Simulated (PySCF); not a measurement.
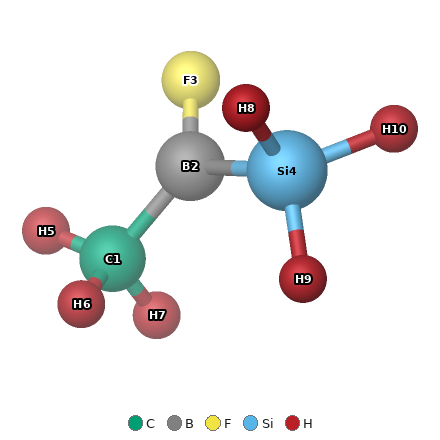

CH₆BFSi, SMILES CB(F)[SiH3]. Vertical core-electron binding energies by ΔSCF (SCAN, pcX-2 on the ionised atom, pcseg-1 elsewhere, spin-free X2C; PySCF, at a GFN2-xTB geometry (no frequency check)), gas phase, against the vacuum level. One atom of each kind was ionised; within a panel, areas follow the number of like atoms and 2j + 1 (2p levels are split by first-order spin-orbit coupling, an approximation), each panel is scaled alone, Gaussians of 0.6 eV full width. Only the regions named are shown.

**Predict the Si 2p, B 1s and C 1s photoelectron lines.**

```
   level  atoms  binding energy (eV)
Si 2p1/2    Si4                107.0
Si 2p3/2    Si4                106.4
    B 1s     B2                197.6
    C 1s     C1                290.4
```

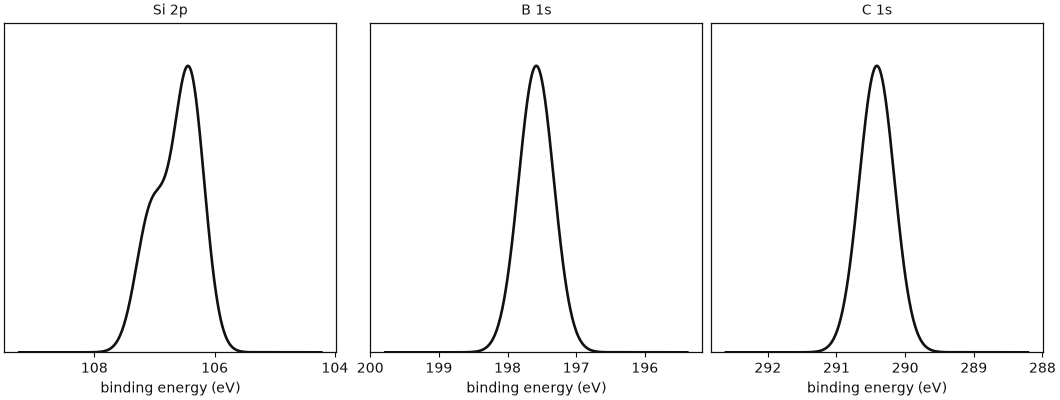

Caveats: the tight-binding geometry is rougher than a DFT one and adds to the error.

The PySCF run behind this (10 atoms in its input) took 23 s of wall time on one thread of Arm Neoverse V1, with a peak memory of 0.42 GiB. The host was shared with other jobs, which can slow a run.
